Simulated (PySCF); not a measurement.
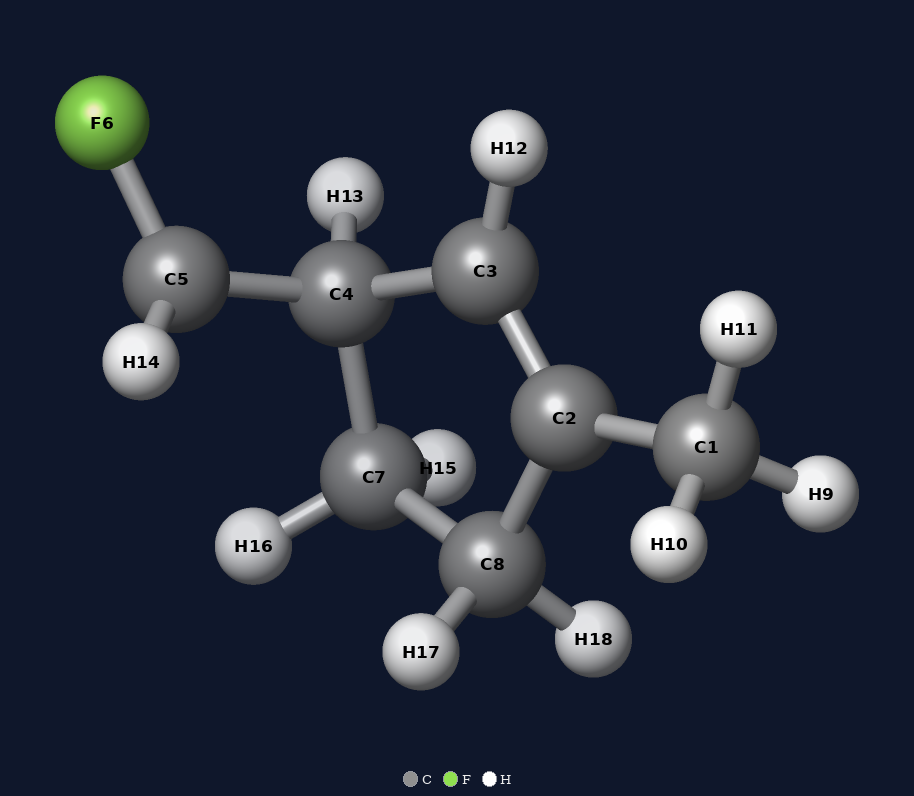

The species is neutral and a spin doublet. Computed geometry: GFN2-xTB optimisation. No frequency run is at hand to confirm it as a minimum. Properties computed with UKS B3LYP, pcH-1 on C F H, non-relativistic (PySCF 2.14.0).

Give the isotropic hyperfine couplings (Fermi-contact term alone) of C1, C2, C3, C4, C5, F6, C7, C8, H9, H10, H11, H12, H13, H14, H15, H16, H17, H18.

```csv
atom,isotope,a_iso (MHz)
C1,13C,1.6
C2,13C,5.3
C3,13C,58.6
C4,13C,−19.1
C5,13C,163.6
F6,19F,161.1
C7,13C,23.2
C8,13C,−2.4
H9,1H,4.2
H10,1H,9.7
H11,1H,0.1
H12,1H,−1.8
H13,1H,13.8
H14,1H,−40.9
H15,1H,0.5
H16,1H,−1.2
H17,1H,3.7
H18,1H,1.1
```

The PySCF run behind this (18 atoms in its input) took 84 s (wall time) on one thread of Arm Neoverse V1, with a peak memory of 0.97 GiB. The host was shared with other jobs.
